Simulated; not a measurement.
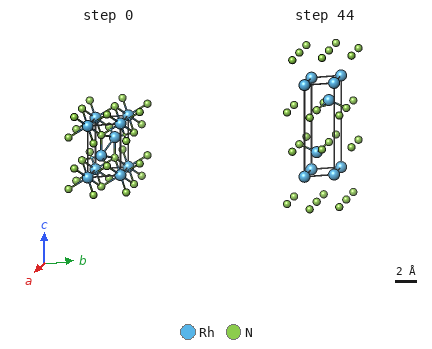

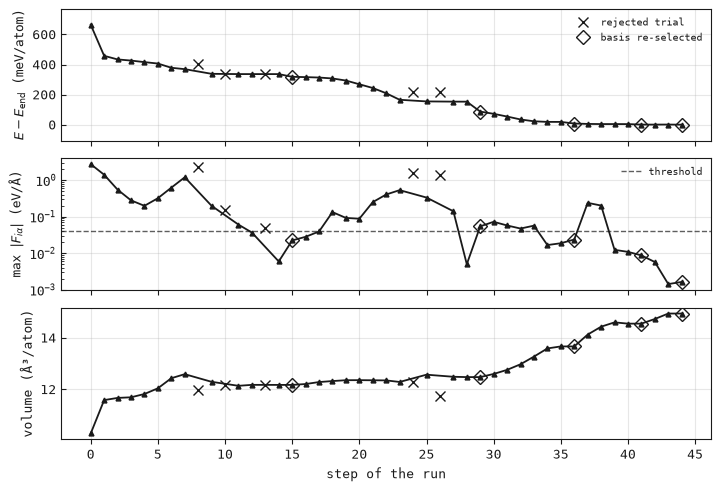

First and last geometry of a relaxation of a crystal of Rh3N2 (built on the A-type sesquioxide_164 type) (coarse preliminary run), with the history of the run. Style: ball-and-stick. Shown: the cell of the calculation, slightly off an axis.

Case: A-type sesquioxide type (P-3m1, No. 164).

Computed with DFT PBE, scalar-relativistic, plane waves, PAW. Settings: plane-wave cutoff 420 eV; k-point mesh 6 × 6 × 4; occupations gaussian; smearing width 0.1 eV; no spin polarisation; cell and atoms relaxed; force threshold 0.04 eV/Å; at most 70 steps.

### Did the run converge, and what did it change?

It converged. The largest moves relative to the cell, 1.13 Å, are those of Rh atoms. By element the largest moves are Rh 1.13 Å, N 0.59 Å. The volume changes by +45.2 %, with a = b 3.367 → 3.044 Å (−9.6 %), c 5.239 → 9.311 Å (+77.7 %). Some distances before and after: Rh–Rh 2.467 → 5.265 Å, N–Rh 2.095 → 4.263 Å, N–Rh 2.329 → 3.369 Å, N–Rh 2.028 → 1.892 Å. Near contacts open: N–Rh (2.10 → 4.26 Å), N–Rh (2.33 → 3.37 Å), Rh–Rh (2.47 → 5.27 Å). Among the angles between lasting bonds that change: N–Rh–N 112.3° → 107.1°, Rh–N–Rh 112.3° → 107.1°. The space group stays P-3m1 (No. 164). After 34 accepted moves (44 points after the start) the energy has fallen by 664 meV per atom. Largest force component: 2.8 eV/Å at the start, 0.0016 eV/Å at the end. Pressure: 42.61 GPa at the start and 0.02 GPa at the end. The line search rejected the trial steps at points 8, 10, 13, 24, 26 of the run, counted from 0. At 5 points the geometry stayed and the basis and grid were re-selected for the new cell (energy shift of 66.1 meV per atom at most each time).

| step | E − E(0), meV/atom | largest force component, eV/Å | pressure, GPa | volume, Å³/atom | note |
| --- | --- | --- | --- | --- | --- |
| 0 | 0.00 | 2.7589 | 42.61 | 10.287 |  |
| 1 | -206.63 | 1.4133 | 3.00 | 11.581 |  |
| 2 | -230.56 | 0.5528 | 0.19 | 11.666 |  |
| 3 | -238.13 | 0.2813 | 0.46 | 11.690 |  |
| 4 | -248.50 | 0.1992 | 0.55 | 11.818 |  |
| 5 | -257.93 | 0.3218 | -0.82 | 12.039 |  |
| 6 | -286.00 | 0.6258 | -4.79 | 12.431 |  |
| 7 | -295.25 | 1.2063 | -8.07 | 12.587 |  |
| 8 | -258.67 | 2.3497 | 7.54 | 11.981 | rejected |
| 9 | -326.25 | 0.1992 | -2.54 | 12.290 |  |
| 10 | -325.58 | 0.1532 | 0.35 | 12.178 | rejected |
| 12 | -328.01 | 0.0369 | -0.06 | 12.173 |  |
| 14 | -328.15 | 0.0060 | 0.01 | 12.171 |  |
| 15 | -346.16 | 0.0225 | 1.86 | 12.171 | same geometry, new basis |
| 17 | -350.99 | 0.0395 | 0.57 | 12.282 |  |
| 19 | -371.01 | 0.0929 | 0.28 | 12.353 |  |
| 21 | -420.48 | 0.2517 | 0.67 | 12.351 |  |
| 23 | -498.74 | 0.5353 | 0.25 | 12.285 |  |
| 24 | -444.32 | 1.5663 | 15.89 | 12.276 | rejected |
| 26 | -448.13 | 1.3734 | 23.37 | 11.723 | rejected |
| 28 | -511.40 | 0.0050 | 0.05 | 12.474 |  |
| 30 | -592.14 | 0.0728 | 4.33 | 12.596 |  |
| 31 | -610.25 | 0.0577 | 3.12 | 12.755 |  |
| 33 | -641.82 | 0.0570 | 1.11 | 13.269 |  |
| 35 | -645.89 | 0.0188 | 0.13 | 13.664 |  |
| 37 | -659.40 | 0.2402 | 0.80 | 14.123 |  |
| 39 | -660.28 | 0.0124 | -0.45 | 14.598 |  |
| 40 | -660.51 | 0.0109 | 0.15 | 14.548 |  |
| 42 | -663.77 | 0.0058 | 0.04 | 14.728 |  |
| 44 | -664.41 | 0.0016 | 0.02 | 14.940 | same geometry, new basis |

Time and hardware: the PBE cell relaxation behind this (5 atoms in its input) needed 1.9 min of wall time on one thread of Intel Xeon Platinum 8375C (Ice Lake), with a peak memory of 0.43 GiB. Command: `dft run input.yaml --threads 1 --pin off --max-ram 2560MiB --backend cpu --events-out ev --progress --plain --runs-dir out`. The host was shared, so the time is rough. The program was a development build.
